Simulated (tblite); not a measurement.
## Run report: C3H6ClSi, dissociation calculation

- system: C3H6ClSi, multiplicity 2, SMILES ClC[SiH]1[CH]C1
- method: GFN1-xTB, U-SCC (tblite 0.8.0)

The geometry comes from this level: GFN2-xTB.

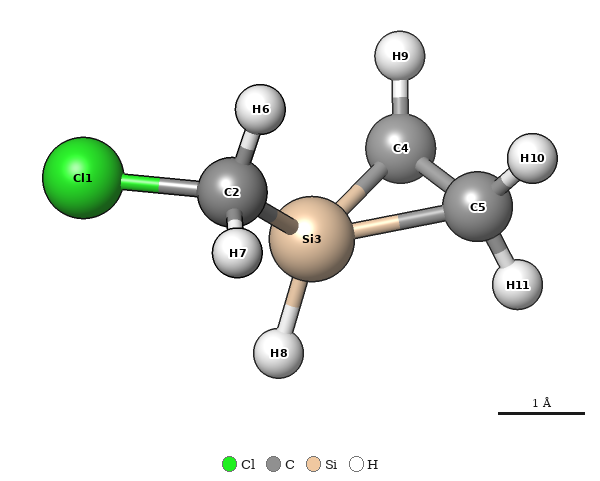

*The structure as given in the input (ball-and-stick view, seen at a tilt; atoms are numbered from 1 in the order of the input).*

Bond lengths as drawn: C–C 1.47 Å, C–Cl 1.80 Å, C–H 1.08 to 1.09 Å, C–Si 1.83 to 1.99 Å and H–Si 1.45 Å.

Input (xtb_job.py)
```python
import json
import numpy as np
from tblite.interface import Calculator
from rdkit import Chem

mol = Chem.MolFromMolFile("molecule.sdf", removeHs=False, sanitize=False)
symbols = [a.GetSymbol() for a in mol.GetAtoms()]
numbers = np.array([a.GetAtomicNum() for a in mol.GetAtoms()])
positions = mol.GetConformer().GetPositions() / 0.529177210903

def run(atoms, charge, uhf):
    calculator = Calculator("GFN1-xTB", numbers[atoms], positions[atoms], charge=charge, uhf=uhf)
    calculator.set("verbosity", 0)
    calculator.add("spin-polarization", 1.0)
    return calculator.singlepoint()

result = run(list(range(len(numbers))), 0, 1)
a, b = [0, 1, 2, 3, 4, 5, 6, 7, 8, 9], [10]  # atoms on either side of the bond
channels = [[0, 0, 0, 1], [1, 1, -1, 0]]  # charge and unpaired electrons of a, then of b
print(f"whole molecule: E = {result.get('energy'):.8f} Eh")
print("fragment a:", " ".join(symbols[i] for i in a), "  fragment b:", " ".join(symbols[i] for i in b))
de = []
for qa, na, qb, nb in channels:
    ea, eb = run(a, qa, na).get("energy"), run(b, qb, nb).get("energy")
    de.append(float(ea + eb - result.get("energy")))
    print(f"a({qa:+d}, {na}) + b({qb:+d}, {nb}): E(a) = {ea:.6f}, E(b) = {eb:.6f} Eh, snapping energy {de[-1] * 27.211386:.3f} eV")
out = {k: np.asarray(result.get(k)).tolist() for k in ("energy", "gradient", "charges", "dipole", "orbital-energies", "orbital-occupations")}
out.update(symbols=symbols, positions=(positions * 0.529177210903).tolist(), snap=de)
json.dump(out, open("results.json", "w"))
```

File molecule.sdf
```

     RDKit          3D

 11 11  0  0  0  0  0  0  0  0999 V2000
    0.2088   -0.4207    3.0789 Cl  0  0  0  0  0  0  0  0  0  0  0  0
    0.9077   -0.1959    1.4398 C   0  0  0  0  0  0  0  0  0  0  0  0
   -0.4390   -0.5441    0.1260 Si  0  0  1  0  0  4  0  0  0  0  0  0
   -1.3455    0.7107   -0.8479 C   0  0  0  0  0  3  0  0  0  0  0  0
   -0.2257    0.2532   -1.6797 C   0  0  0  0  0  0  0  0  0  0  0  0
    1.2701    0.8292    1.4004 H   0  0  0  0  0  0  0  0  0  0  0  0
    1.7635   -0.8668    1.3876 H   0  0  0  0  0  0  0  0  0  0  0  0
   -0.8246   -1.9434    0.1406 H   0  0  0  0  0  0  0  0  0  0  0  0
   -1.4155    1.7646   -0.6084 H   0  0  0  0  0  0  0  0  0  0  0  0
    0.5137    0.9542   -2.0495 H   0  0  0  0  0  0  0  0  0  0  0  0
   -0.4135   -0.5410   -2.3878 H   0  0  0  0  0  0  0  0  0  0  0  0
  2  1  1  0
  3  2  1  0
  4  3  1  0
  5  4  1  0
  5  3  1  0
  6  2  1  0
  7  2  1  0
  3  8  1  6
  9  4  1  0
 10  5  1  0
 11  5  1  0
M  RAD  1   4   2
M  END
$$$$
```

Command:
```bash
python xtb_job.py
```

Log
```
whole molecule: E = -15.54145997 Eh
fragment a: Cl C Si C C H H H H H   fragment b: H
a(+0, 0) + b(+0, 1): E(a) = -14.986835, E(b) = -0.437242 Eh, snapping energy 3.194 eV
a(+1, 1) + b(-1, 0): E(a) = -14.488042, E(b) = -0.567809 Eh, snapping energy 13.214 eV
```

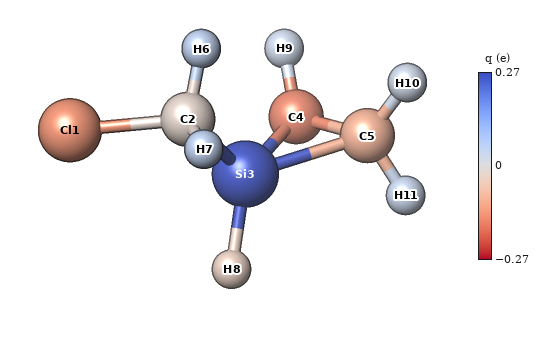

*Mulliken charges, as the colour of each atom (ball-and-stick view, seen at a tilt; atoms are numbered from 1 in the order of the input).*

By element: Cl −0.14, C −0.17 to −0.02, Si +0.26 and H −0.04 to +0.05 e.

Key numbers

```json
{"quantity": "outcome", "value": "converged"}
{"quantity": "total energy", "value": "−15.541460 hartree"}
{"quantity": "basis functions", "value": "42"}
{"quantity": "largest force", "value": "1.516 eV/Å"}
{"quantity": "dipole moment", "value": "2.45 D"}
{"quantity": "hardware", "value": "1 thread of AMD EPYC (Zen 3), 189 GiB of memory available, shared host"}
{"quantity": "peak memory", "value": "0.069 GiB"}
```

Run time: the tblite run behind this (11 atoms in its input) took 0.5 s (wall time) on one thread of AMD EPYC (Zen 3). The machine was shared with other jobs.
